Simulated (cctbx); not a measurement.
# Bonding in the diffraction of WO₂

WO₂, tetragonal, space group P4₂/mnm (No. 136), a = 5.007 Å and c = 2.689 Å. Static structure factors of the conventional cell, from a density by PBE in GPAW (a 550 eV cutoff and 4 × 4 × 7 k-points), are set against those of free spherical atoms at the same places. The geometry is the one relaxed with PBE. The right panel gives the relative changes of the structure factors for X-rays and for electrons, without the weakest reflections.

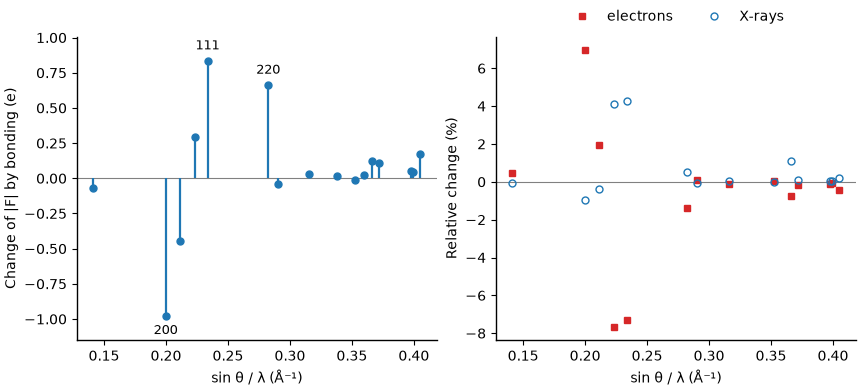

Among the reflections shown the largest change is on 200: |F| goes from 103.95 to 102.97 e, a change of −0.9 %. Electrons feel the nuclei and the electrons together, and at low angles the two nearly cancel, so the same change of density weighs more: for electrons the structure factor of 210 changes by −7.6 %, for X-rays by 4.1 %.

Whether WO₂ takes this structure at room conditions isn't tested here.

Unless a measurement is named, the values are calculated.

Measured cost of this study's runs, whether or not they are used above (WO2), on shared hosts:

| program | run | level | atoms | k-mesh | cutoff | hardware | wall time |
| --- | --- | --- | --- | --- | --- | --- | --- |
| GPAW | SCF and density | PBE | 6 | 7×4×4 | 550 eV | 4 MPI ranks of AMD EPYC 7B13 (Zen 3) | 22 s |
| cctbx | structure factors | – | – | – | – | 1 thread of AMD EPYC 7B13 (Zen 3) | 0.34 s |

Each time is that of one step. Some steps read the files of earlier runs, which need not all be listed here.
